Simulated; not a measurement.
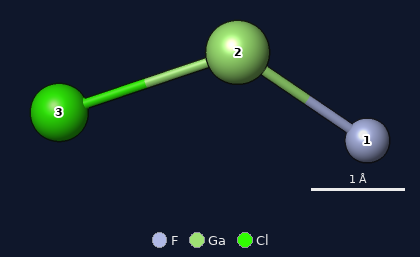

**Figure 1.** The starting structure (ball-and-stick view, seen at a tilt; atoms are numbered from 1 in the order of the input). Sticks mark near contacts.

GaClF: geometry relaxation

- system: GaClF, multiplicity 2
- method: HF/3-21G, UHF

The geometry comes from this level: PBE0-D4/def2-TZVP. Figures and captions count atoms from 1; the log counts them from 0 in places.

Input:
```yaml
crystal:
  periodic: [false, false, false]
  atoms:
    - {symbol: F, position_ang: [-1.421100, 0.295900, -0.754800]}
    - {symbol: Ga, position_ang: [0.066400, 0.649600, 0.112200]}
    - {symbol: Cl, position_ang: [1.343900, -1.010300, 0.629300]}
basis:
  gaussian:
    orbitals: 3-21G.json
magnetization:
  spin_polarized: true
  initial_magnetization: 1
hamiltonian:
  xc: hf
relax:
  f_tol: 0.002
output: {orbitals: {seedname: orbitals}}
```

Launched with:
```bash
dft run input.yaml --threads 1 --pin off --max-ram 3480MiB --events-out events.jsonl --progress --plain --runs-dir runs
```

What the program printed:
```
The last accepted step is kept in runs//last_step.txt (removed where the run ends without a failure and the disk answers)
Functional definition: HF
  name "HF"
  exchange = exact_x
  correlation = 0
470 factors; integrals over basis functions are off by at most 1.8e-4 eV
mean field evaluation 1: about -67214.1060 eV, gradient 2.1e1 eV
mean field evaluation 2: about -67214.1161 eV, gradient 2.1e1 eV
mean field evaluation 4: about -67216.3063 eV, gradient 1.7e0 eV
mean field evaluation 8: about -67216.3741 eV, gradient 7.1e-4 eV
mean field -67216.37422070 eV, -2470.1561917158 hartree, gradient 3.8e-5 eV, S^2 0.754965; 0 other end points of the search recorded, 0 dependent functions left out
the calculation of the forces begins
reference -67216.37422070 eV, -2470.1561917158 hartree; 29, 28 occupied and 16, 17 virtual orbitals, 470 factors
relax step   1: F+E_penalty+E_count = -67216.37422070 eV  Δ(F+E_penalty+E_count) = +0.000e0 eV  max|allowed force component| = 2.477e0 eV/Å  Δτ_max = 0.0000 Å  (35 SCF iters, accepted)
these checks for a lower state are left out or cut short: starts, cluster_reference, orbital_swaps, neighbouring_geometries, increment
470 factors; integrals over basis functions are off by at most 2.0e-4 eV
mean field evaluation 16: about -67216.4845 eV, gradient 3.9e-5 eV
mean field -67216.48451179 eV, -2470.1602448388 hartree, gradient 7.3e-5 eV, S^2 0.755418; 0 other end points of the search recorded, 0 dependent functions left out
the calculation of the forces begins
reference -67216.48451179 eV, -2470.1602448388 hartree; 29, 28 occupied and 16, 17 virtual orbitals, 470 factors
relax step   2: F+E_penalty+E_count = -67216.48451179 eV  Δ(F+E_penalty+E_count) = -1.103e-1 eV  max|allowed force component| = 8.850e-1 eV/Å  Δτ_max = 0.0466 Å  (28 SCF iters, accepted)
these checks for a lower state are left out or cut short: starts, cluster_reference, orbital_swaps, neighbouring_geometries, increment
470 factors; integrals over basis functions are off by at most 2.1e-4 eV
mean field -67216.49798781 eV, -2470.1607400733 hartree, gradient 6.6e-5 eV, S^2 0.755645; 0 other end points of the search recorded, 0 dependent functions left out
the calculation of the forces begins
reference -67216.49798781 eV, -2470.1607400733 hartree; 29, 28 occupied and 16, 17 virtual orbitals, 470 factors
relax step   3: F+E_penalty+E_count = -67216.49798781 eV  Δ(F+E_penalty+E_count) = -1.348e-2 eV  max|allowed force component| = 8.904e-2 eV/Å  Δτ_max = 0.0275 Å  (28 SCF iters, accepted)
these checks for a lower state are left out or cut short: starts, cluster_reference, orbital_swaps, neighbouring_geometries, increment
470 factors; integrals over basis functions are off by at most 2.1e-4 eV
mean field -67216.49864430 eV, -2470.1607641987 hartree, gradient 6.6e-5 eV, S^2 0.755571; 0 other end points of the search recorded, 0 dependent functions left out
the calculation of the forces begins
reference -67216.49864430 eV, -2470.1607641987 hartree; 29, 28 occupied and 16, 17 virtual orbitals, 470 factors
relax step   4: F+E_penalty+E_count = -67216.49864430 eV  Δ(F+E_penalty+E_count) = -6.565e-4 eV  max|allowed force component| = 4.162e-2 eV/Å  Δτ_max = 0.0120 Å  (27 SCF iters, accepted)
these checks for a lower state are left out or cut short: starts, cluster_reference, orbital_swaps, neighbouring_geometries, increment
470 factors; integrals over basis functions are off by at most 2.1e-4 eV
mean field evaluation 32: about -67216.4872 eV, gradient 4.4e-5 eV
mean field -67216.49870799 eV, -2470.1607665393 hartree, gradient 6.6e-5 eV, S^2 0.755549; 0 other end points of the search recorded, 0 dependent functions left out
the calculation of the forces begins
reference -67216.49870799 eV, -2470.1607665393 hartree; 29, 28 occupied and 16, 17 virtual orbitals, 470 factors
relax step   5: F+E_penalty+E_count = -67216.49870799 eV  Δ(F+E_penalty+E_count) = -6.369e-5 eV  max|allowed force component| = 7.904e-3 eV/Å  Δτ_max = 0.0015 Å  (29 SCF iters, accepted)
these checks for a lower state are left out or cut short: starts, cluster_reference, orbital_swaps, neighbouring_geometries, increment
470 factors; integrals over basis functions are off by at most 2.1e-4 eV
mean field -67216.49871122 eV, -2470.1607666581 hartree, gradient 2.5e-5 eV, S^2 0.755538; 0 other end points of the search recorded, 0 dependent functions left out
the calculation of the forces begins
reference -67216.49871122 eV, -2470.1607666581 hartree; 29, 28 occupied and 16, 17 virtual orbitals, 470 factors
relax step   6: F+E_penalty+E_count = -67216.49871122 eV  Δ(F+E_penalty+E_count) = -3.235e-6 eV  max|allowed force component| = 8.677e-5 eV/Å  Δτ_max = 0.0004 Å  (20 SCF iters, accepted)
```

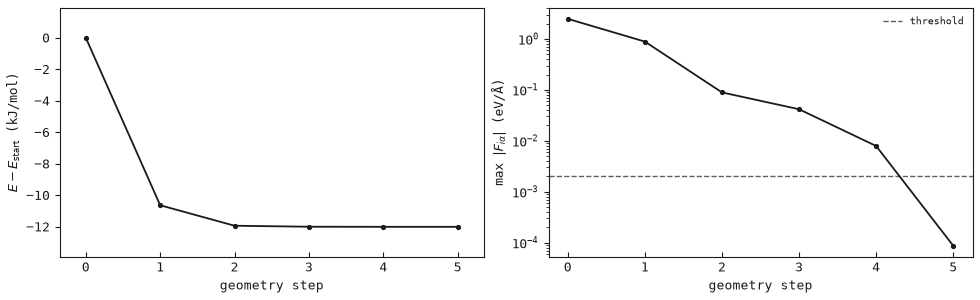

**Figure 2.** Progress of the relaxation, step by step (the first geometry is step 0 here and step 1 in the log).

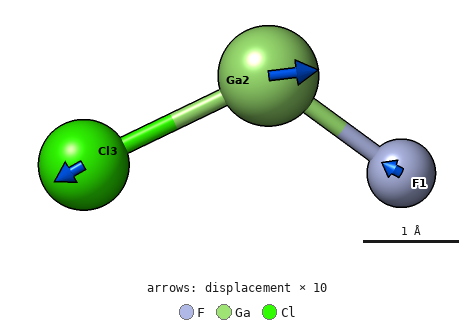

**Figure 3.** The starting structure with the displacements as blue arrows, magnified 10 times (ball-and-stick view, seen at a tilt). The two geometries are laid on each other by the best rigid fit. The largest move after the best rigid fit is that of Ga2, 0.054 Å. By element the largest moves are Ga 0.054 Å, Cl 0.037 Å, F 0.025 Å. Among the contacts that change: Ga2–Cl3 2.157 → 2.246 Å, F1–Ga2 1.758 → 1.694 Å. The energy falls by 12.0 kJ/mol in 5 geometry steps. The largest force component goes from 2.5 to under 0.0001 eV/Å. (Atoms are counted from 1 in the order of the input.)

```
470 factors; integrals over basis functions are off by at most 2.1e-4 eV
mean field -67216.49871122 eV, -2470.1607666581 hartree, gradient 2.5e-5 eV, S^2 0.755538; 1 other end points of the search recorded, 0 dependent functions left out
the calculation of the forces begins
reference -67216.49871122 eV, -2470.1607666581 hartree; 29, 28 occupied and 16, 17 virtual orbitals, 470 factors
Total energy: -67216.49871122 eV, -2470.1607666581 hartree
Atom 0 at    -1.399304     0.298342    -0.742414 Å, force    -0.000087    -0.000018    -0.000050 eV/Å
Atom 1 at     0.024842     0.677780     0.092387 Å, force     0.000065     0.000044     0.000041 eV/Å
Atom 2 at     1.363662    -1.040922     0.636726 Å, force     0.000022    -0.000025     0.000009 eV/Å
Dipole moment:    -0.075719     0.750080     0.044853 e Å
```

Trajectory as extended XYZ (Å, eV, eV/Å), 6 frames, from step=1 to step=6:
```
3
Properties=species:S:1:pos:R:3:forces:R:3 step=1 energy=-67216.37422
F    -1.4211    0.2959   -0.7548    1.6900   0.3655   0.9808
Ga    0.0664    0.6496    0.1122   -2.4768   0.6991  -1.2944
Cl    1.3439   -1.0103    0.6293    0.7868  -1.0646   0.3136
3
Properties=species:S:1:pos:R:3:forces:R:3 step=2 energy=-67216.48451
F    -1.4020    0.2858   -0.7454    0.7390   0.2521   0.4396
Ga    0.0397    0.6863    0.1016   -0.8850  -0.1117  -0.5044
Cl    1.3515   -1.0369    0.6305    0.1460  -0.1404   0.0648
3
Properties=species:S:1:pos:R:3:forces:R:3 step=3 energy=-67216.49799
F    -1.4054    0.3077   -0.7447   -0.0421  -0.0508  -0.0293
Ga    0.0217    0.6693    0.0896    0.0890   0.0338   0.0534
Cl    1.3729   -1.0418    0.6418   -0.0469   0.0170  -0.0241
3
Properties=species:S:1:pos:R:3:forces:R:3 step=4 energy=-67216.49864
F    -1.3990    0.2979   -0.7423   -0.0207  -0.0021  -0.0117
Ga    0.0241    0.6793    0.0921    0.0416  -0.0285   0.0198
Cl    1.3641   -1.0420    0.6369   -0.0209   0.0306  -0.0081
3
Properties=species:S:1:pos:R:3:forces:R:3 step=5 energy=-67216.49871
F    -1.3995    0.2984   -0.7425    0.0039   0.0010   0.0023
Ga    0.0247    0.6780    0.0923    0.0015  -0.0079  -0.0001
Cl    1.3640   -1.0412    0.6369   -0.0054   0.0069  -0.0022
3
Properties=species:S:1:pos:R:3:forces:R:3 step=6 energy=-67216.49871
F    -1.3993    0.2983   -0.7424   -0.0001   0.0000  -0.0001
Ga    0.0248    0.6778    0.0924    0.0001   0.0000   0.0000
Cl    1.3637   -1.0409    0.6367    0.0000   0.0000   0.0000
```

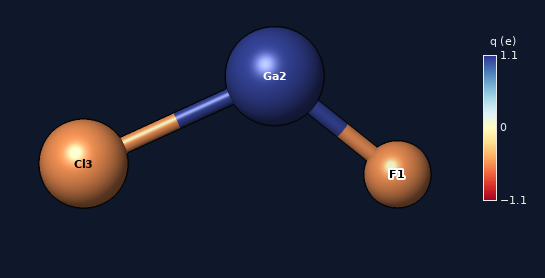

**Figure 4.** Mulliken charges, as the colour of each atom (ball-and-stick view, seen on its broad side; atoms are numbered from 1 in the order of the input). By element: F −0.52, Ga +1.04 and Cl −0.52 e.

Results in brief:

```tsv
quantity	value
outcome	converged
total energy	−2470.160767 hartree
basis functions	45
largest force	0.000 eV/Å
⟨S²⟩	0.756
SCF solution under orbital rotations	stable
HOMO (either spin)	−9.98 eV
LUMO (either spin)	−0.78 eV
dipole moment	3.63 D
hardware	1 thread of AMD EPYC (Zen 5), 176 GiB of memory available, shared host
wall time	2.4 s
peak memory	0.12 GiB
```
